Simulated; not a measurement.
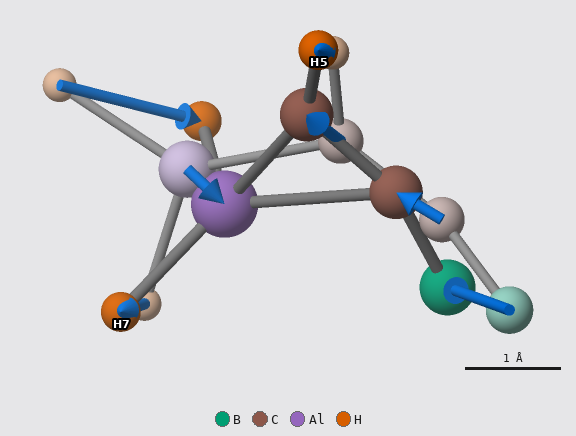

A relaxation of C2H3AlB (charge −1). The starting structure is drawn faded, the final one solid; blue arrows show the displacements, at their true length. The two geometries are superimposed by the best rigid fit.

A ball-and-stick model, seen at a tilt.

The run was meant to prepare an end point of a later path (torsion) calculation, from a guessed geometry; whether the relaxed structure still is that end point isn't judged here.

These are results of RKS BLYP-D4/def2-SVP, not measurements.

Input file:
```yaml
crystal:
  periodic: [false, false, false]
  atoms:
    - { symbol: B, position_ang: [1.9564, -1.29732, 1.83126] }
    - { symbol: C, position_ang: [0.79306, -1.068, 1.15081] }
    - { symbol: C, position_ang: [0.0613, -0.75739, 0.04491] }
    - { symbol: Al, position_ang: [-0.59024, 0.96574, -0.55153] }
    - { symbol: H, position_ang: [-0.08536, -1.52825, -0.74804] }
    - { symbol: H, position_ang: [-1.41564, 1.45388, -1.86651] }
    - { symbol: H, position_ang: [-0.20601, 2.41544, 0.11001] }
total_charge: -1
basis:
  gaussian: { orbitals: def2-SVP }
hamiltonian:
  xc: blyp
  dispersion: d4
relax:
  f_tol: 0.015
  max_steps: 40
```

Command:
```bash
dft run input.yaml --threads 1 --pin off --max-ram 2048MiB --backend cpu --events-out ev --progress --plain --runs-dir out
```

> What did the optimiser do to the structure, and how much energy did it gain?

After 18 geometry steps the energy has fallen by 145.7 kJ/mol. Largest force component: 2.9 eV/Å at the start, 0.0084 eV/Å at the end. The atom that moves furthest after the best rigid fit is H6 (1.84 Å). Largest moves by element: H 1.84 Å, B 1.80 Å, C 0.77 Å, Al 0.55 Å. Some distances before and after: B1–Al4 4.157 → 2.509 Å, C2–Al4 2.991 → 2.096 Å, B1–C2 1.367 → 1.463 Å, C3–Al4 1.936 → 2.015 Å. Bond angles that change, for instance: C2–C3–Al4 129.3° → 74.2°, Al4–C3–H5 110.6° → 159.9°, H6–Al4–H7 100.4° → 117.4°. Among other motions, torsion angles change about C2–C3 by about 100°.

Limits of the set-up: the basis has no diffuse functions, which an anion needs.

Run time: the BLYP-D4/def2-SVP relaxation behind this (7 atoms in its input) took 14 s (wall time) on one thread of AMD EPYC 9R45 (Zen 5), with a peak memory of 0.15 GiB. The host was shared, so the time is rough. The program was a development build.
